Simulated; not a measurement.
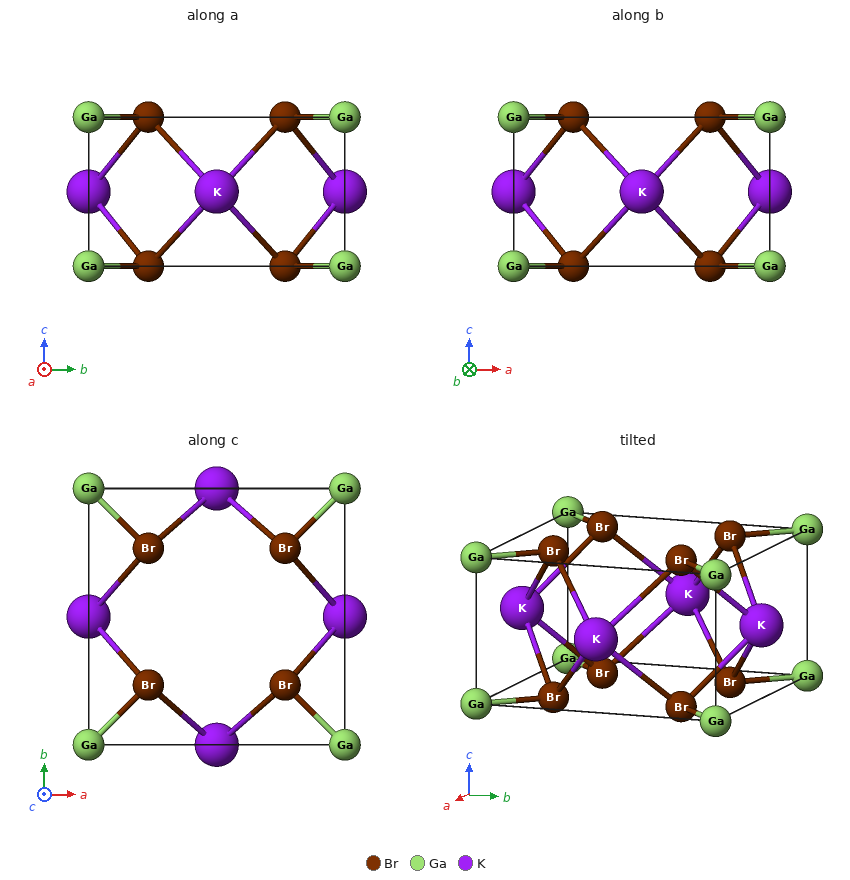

Ball-and-stick representation of a periodic structure, projected along the a axis, along the b axis, along the c axis and slightly off an axis. Thin lines show the conventional unit cell, with boundary atoms drawn in all their periodic places.

Lattice parameters: a = 7.378 Å, b = 7.378 Å, c = 4.291 Å, α = 90.00°, β = 90.00°, γ = 90.00°. Put a along x and b in the xy plane.

Q: Record the structure as a POSCAR file, with free fractional coordinates to two decimals.

A:
```
Br Ga K
1.0
     7.378    0.000    0.000
     0.000    7.378    0.000
     0.000    0.000    4.291
Br Ga K
4 1 2
Direct
  0.23 0.23 0.00
  0.77 0.23 0.00
  0.77 0.77 0.00
  0.23 0.77 0.00
  0.00 0.00 0.00
  0.50 0.00 0.50
  0.00 0.50 0.50
```

About the cell: it is a generated cell, made by putting these elements into a known structure type (the compound may or may not exist in this form), and it is unrelaxed. A calculation with the program used it as input.

At this level of theory the cell isn't at rest (force components up to 0.9 eV/Å), so its distances can differ from those at equilibrium, the more so the softer the solid.

Timing: the run behind this (7 atoms in its input) took 2.2 min on one thread (processor not recorded). The program was a development build.
